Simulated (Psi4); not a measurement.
# Single-point calculation, with input and output: C₂H₆ClSi

The run: single-point calculation of C₂H₆ClSi, multiplicity 2, SMILES C[Si](C)Cl. Method and program: HF/def2-SVP, UHF (Psi4 1.11).

The geometry comes from this level: PBE0-D4/def2-TZVP.

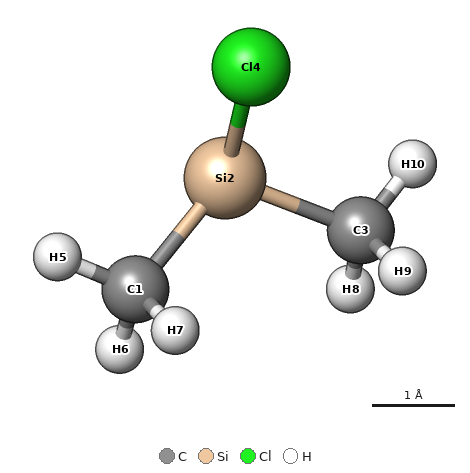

**Figure 1.** The input geometry (ball-and-stick view, seen at a tilt; atoms are numbered from 1 in the order of the input). Bond lengths as drawn: Cl–Si 2.07 Å, C–H 1.09 Å and C–Si 1.87 Å.

The input (calc.inp):
```
memory 1600 MB

molecule {
  0 2
  C     -0.236500     1.376200    -0.713100
  Si    -0.714400    -0.381600    -0.292200
  C      0.293900    -1.069300     1.124100
  Cl    -0.365700    -1.561100    -1.962800
  H     -0.818600     1.749800    -1.556700
  H     -0.409500     2.030200     0.145300
  H      0.824700     1.422200    -0.978000
  H      0.133100    -0.473500     2.026100
  H      1.359100    -1.041300     0.873200
  H      0.017200    -2.102900     1.337200
  symmetry c1
}

set basis def2-SVP
set reference uhf
set scf_type df
set damping_percentage 30

energy("hf")
```

Launched with:
```bash
psi4 calc.inp calc.out -n 1
```

Output:
```
Psi4 1.11 release

   => Loading Basis Set <=

    Name: DEF2-SVP
    Role: ORBITAL
    Keyword: BASIS

         ---------------------------------------------------------
                                   SCF
                              UHF Reference
                        1 Threads,   1525 MiB Core
         ---------------------------------------------------------

  ==> Geometry <==

    Molecular point group: c1
    Full point group: C1

    Geometry (in Angstrom), charge = 0, multiplicity = 2:

       Center              X                  Y                   Z               Mass
    ------------   -----------------  -----------------  -----------------  -----------------
         C            0.096551534814     2.021263035621     0.039842394581    12.000000000000
         SI          -0.381348465186     0.263463035621     0.460742394581    27.976926534650
         C            0.626951534814    -0.424236964379     1.877042394581    12.000000000000
         CL          -0.032648465186    -0.916036964379    -1.209857605419    34.968852682000
         H           -0.485548465186     2.394863035621    -0.803757605419     1.007825032230
         H           -0.076448465186     2.675263035621     0.898242394581     1.007825032230
         H            1.157751534814     2.067263035621    -0.225057605419     1.007825032230
         H            0.466151534814     0.171563035621     2.779042394581     1.007825032230
         H            1.692151534814    -0.396236964379     1.626142394581     1.007825032230
         H            0.350251534814    -1.457836964379     2.090142394581     1.007825032230

  Running in c1 symmetry.

  Rotational constants: A =      0.18579  B =      0.11108  C =      0.07635 [cm^-1]
  Rotational constants: A =   5569.90768  B =   3330.22044  C =   2288.77427 [MHz]
  Nuclear repulsion =  207.034128887416500

  Charge       = 0
  Multiplicity = 2
  Electrons    = 49
  Nalpha       = 25
  Nbeta        = 24

  ==> Algorithm <==

  SCF Algorithm Type is DF.
  DIIS enabled.
  MOM disabled.
  Fractional occupation disabled.
  Guess Type is SAD.
  Energy threshold   = 1.00e-06
  Density threshold  = 1.00e-06
  Integral threshold = 1.00e-12

  ==> Primary Basis <==

  Basis Set: DEF2-SVP
    Blend: DEF2-SVP
    Number of shells: 46
    Number of basis functions: 94
    Number of Cartesian functions: 98
    Spherical Harmonics?: true
    Max angular momentum: 2

   => Loading Basis Set <=

    Name: (DEF2-SVP AUX)
    Role: JKFIT
    Keyword: DF_BASIS_SCF

  ==> Integral Setup <==

  DFHelper Memory: AOs need 0.037 GiB; user supplied 1.118 GiB.
  SCF_SUBTYPE=INCORE selected. In-core MEM_DF algorithm will be used.
  Using in-core AOs.

  ==> MemDFJK: Density-Fitted J/K Matrices <==

    J tasked:                   Yes
    K tasked:                   Yes
    wK tasked:                   No
    Memory [MiB]:              1144
    Algorithm:                 Core
    Schwarz Cutoff:           1E-12
    Mask sparsity (%):       1.7881
    Fitting Condition:        1E-10

   => Auxiliary Basis Set <=

  Basis Set: (DEF2-SVP AUX)
    Blend: DEF2-UNIVERSAL-JKFIT
    Number of shells: 162
    Number of basis functions: 514
    Number of Cartesian functions: 608
    Spherical Harmonics?: true
    Max angular momentum: 4

  Minimum eigenvalue in the overlap matrix is 7.1294374292E-03.
  Reciprocal condition number of the overlap matrix is 1.3031925168E-03.
    Using symmetric orthogonalization.

  ==> Pre-Iterations <==

  SCF Guess: Superposition of Atomic Densities via on-the-fly atomic UHF (no occupation information).

   -------------------------
    Irrep   Nso     Nmo
   -------------------------
     A         94      94
   -------------------------
    Total      94      94
   -------------------------

  ==> Iterations <==

                           Total Energy        Delta E     RMS |[F,P]|

   @DF-UHF iter SAD:  -826.74392931508771   -8.26744e+02   0.00000e+00
   @DF-UHF iter   1:  -827.28471348931907   -5.40784e-01   4.48806e-03 DIIS/ADIIS
   @DF-UHF iter   2:  -827.38549057236139   -1.00777e-01   1.79883e-03 DIIS/ADIIS/DAMP=30%
   @DF-UHF iter   3:  -827.24068079300059    1.44810e-01   5.68244e-04 DIIS/ADIIS/DAMP=30%
   @DF-UHF iter   4:  -827.37554580018332   -1.34865e-01   3.89742e-04 DIIS/ADIIS/DAMP=30%
   @DF-UHF iter   5:  -827.38081023144844   -5.26443e-03   1.02722e-04 DIIS/ADIIS/DAMP=30%
   @DF-UHF iter   6:  -827.39525956845239   -1.44493e-02   5.07357e-05 DIIS/DAMP=30%
   @DF-UHF iter   7:  -827.40137755591616   -6.11799e-03   3.25492e-05 DIIS/DAMP=30%
   @DF-UHF iter   8:  -827.40188152544852   -5.03970e-04   1.36707e-05 DIIS/DAMP=30%
   @DF-UHF iter   9:  -827.40240600344134   -5.24478e-04   4.77900e-06 DIIS/DAMP=30%
   @DF-UHF iter  10:  -827.40320535336082   -7.99350e-04   2.21616e-06 DIIS/DAMP=30%
   @DF-UHF iter  11:  -827.40349653105727   -2.91178e-04   1.54067e-06 DIIS/DAMP=30%
   @DF-UHF iter  12:  -827.40369324210030   -1.96711e-04   5.59137e-07 DIIS/DAMP=30%
   @DF-UHF iter  13:  -827.40369692701631   -3.68492e-06   2.12809e-07 DIIS/DAMP=30%
   @DF-UHF iter  14:  -827.40368379207098    1.31349e-05   1.79273e-07 DIIS/DAMP=30%
   @DF-UHF iter  15:  -827.40367062373923    1.31683e-05   1.24253e-07 DIIS/DAMP=30%
   @DF-UHF iter  16:  -827.40367024883710    3.74902e-07   2.21599e-07 DIIS/DAMP=30%
  Energy and wave function converged.

  ==> Post-Iterations <==

   @Spin Contamination Metric:   2.624829712E-03
   @S^2 Expected:                7.500000000E-01
   @S^2 Observed:                7.526248297E-01
   @S   Expected:                5.000000000E-01
   @S   Observed:                5.000000000E-01

    Orbital Energies [Eh]
    ---------------------

    Alpha Occupied:

       1A   -104.769759     2A    -68.785851     3A    -11.225035
       4A    -11.225006     5A    -10.534068     6A     -8.009102
       7A     -8.006559     8A     -8.005862     9A     -6.156968
      10A     -4.271978    11A     -4.264427    12A     -4.262469
      13A     -1.082304    14A     -0.962489    15A     -0.934723
      16A     -0.658948    17A     -0.585522    18A     -0.582569
      19A     -0.565063    20A     -0.562125    21A     -0.496923
      22A     -0.486508    23A     -0.466961    24A     -0.430204
      25A     -0.319262

    Alpha Virtual:

      26A      0.158530    27A      0.181505    28A      0.184886
      29A      0.230318    30A      0.236315    31A      0.260050
      32A      0.267789    33A      0.279392    34A      0.296683
      35A      0.332296    36A      0.493028    37A      0.523956
      38A      0.550943    39A      0.570552    40A      0.573454
      41A      0.658812    42A      0.709431    43A      0.721205
      44A      0.749840    45A      0.761167    46A      0.777675
      47A      0.795795    48A      0.842732    49A      0.869414
      50A      0.889582    51A      0.904588    52A      0.919273
      53A      0.925499    54A      0.929935    55A      0.942231
      56A      1.039747    57A      1.047163    58A      1.091231
      59A      1.093530    60A      1.107251    61A      1.150572
      62A      1.161289    63A      1.240760    64A      1.269197
      65A      1.270656    66A      1.464121    67A      1.488998
      68A      1.553142    69A      1.574595    70A      1.665360
      71A      1.795146    72A      1.795212    73A      1.987716
      74A      2.020472    75A      2.026405    76A      2.054464
      77A      2.112882    78A      2.186368    79A      2.234208
      80A      2.243689    81A      2.286982    82A      2.291626
      83A      2.526277    84A      2.562341    85A      2.735308
      86A      2.752730    87A      2.762891    88A      2.765468
      89A      3.028642    90A      3.044320    91A      3.262433
      92A      3.269713    93A      3.270330    94A      3.293007

    Beta Occupied:

       1A   -104.768890     2A    -68.779942     3A    -11.223434
       4A    -11.223403     5A    -10.533116     6A     -8.007545
       7A     -8.005421     8A     -8.004283     9A     -6.147887
      10A     -4.260669    11A     -4.258789    12A     -4.250763
      13A     -1.074418    14A     -0.953925    15A     -0.929730
      16A     -0.624889    17A     -0.579969    18A     -0.572665
      19A     -0.563519    20A     -0.555699    21A     -0.483698
      22A     -0.479861    23A     -0.451639    24A     -0.423441

    Beta Virtual:

      25A      0.066500    26A      0.168773    27A      0.199037
      28A      0.212820    29A      0.234264    30A      0.239768
      31A      0.268669    32A      0.274306    33A      0.294571
      34A      0.315567    35A      0.350767    36A      0.509529
      37A      0.533663    38A      0.559513    39A      0.575768
      40A      0.627184    41A      0.697396    42A      0.724626
      43A      0.729504    44A      0.763037    45A      0.772955
      46A      0.786129    47A      0.817205    48A      0.851200
      49A      0.878391    50A      0.891693    51A      0.907927
      52A      0.920869    53A      0.930373    54A      0.934013
      55A      0.953523    56A      1.044875    57A      1.054788
      58A      1.095952    59A      1.096657    60A      1.117594
      61A      1.154540    62A      1.170886    63A      1.252072
      64A      1.272076    65A      1.274550    66A      1.470173
      67A      1.491721    68A      1.557046    69A      1.579608
      70A      1.668647    71A      1.795957    72A      1.796001
      73A      1.989026    74A      2.022082    75A      2.027671
      76A      2.055497    77A      2.115857    78A      2.188791
      79A      2.236761    80A      2.246164    81A      2.290248
      82A      2.294440    83A      2.528948    84A      2.565069
      85A      2.737200    86A      2.754856    87A      2.764635
      88A      2.767391    89A      3.030203    90A      3.045922
      91A      3.264000    92A      3.270825    93A      3.271781
      94A      3.294210

    Final Occupation by Irrep:
              A
    DOCC [    24 ]
    SOCC [     1 ]
    NA   [    25 ]
    NB   [    24 ]

  @DF-UHF Final Energy:  -827.40367024883710

   => Energetics <=

    Nuclear Repulsion Energy =            207.0341288874165002
    One-Electron Energy =               -1554.0673320787341254
    Two-Electron Energy =                 519.6295329424805232
    Total Energy =                       -827.4036702488371020

  UHF NO Occupations:
  HONO-2 :   23  A 1.9998966
  HONO-1 :   24  A 1.9990206
  HONO-0 :   25  A 1.0000000
  LUNO+0 :   26  A 0.0009794
  LUNO+1 :   27  A 0.0001034
  LUNO+2 :   28  A 0.0000756
  LUNO+3 :   29  A 0.0000607

Computation Completed

Properties will be evaluated at   0.000000,   0.000000,   0.000000 [a0]

Properties computed using the SCF density matrix

 Multipole Moments:

 ------------------------------------------------------------------------------------
     Multipole            Electronic (a.u.)      Nuclear  (a.u.)        Total (a.u.)
 ------------------------------------------------------------------------------------

 L = 1.  Multiply by 2.5417464519 to convert [e a0] to [Debye]
 Dipole X            :         -2.8447502            2.9317687            0.0870186
 Dipole Y            :         -5.4231558            5.9580962            0.5349404
 Dipole Z            :         -6.3975563            7.0843514            0.6867951
 Magnitude           :                                                    0.8748834

 ------------------------------------------------------------------------------------

	total time  =          1 seconds =       0.02 minutes

    Psi4 run time: 0:00:01.04
```

Summary:

```json
{"quantity": "outcome", "value": "converged"}
{"quantity": "total energy", "value": "−827.403670 hartree"}
{"quantity": "basis functions", "value": "94"}
{"quantity": "⟨S²⟩", "value": "0.753"}
{"quantity": "dipole moment", "value": "2.22 D"}
{"quantity": "hardware", "value": "1 thread of Intel Xeon (Granite Rapids), 16 GiB of memory available, shared host"}
{"quantity": "wall time", "value": "1.7 s"}
{"quantity": "peak memory", "value": "0.23 GiB"}
```
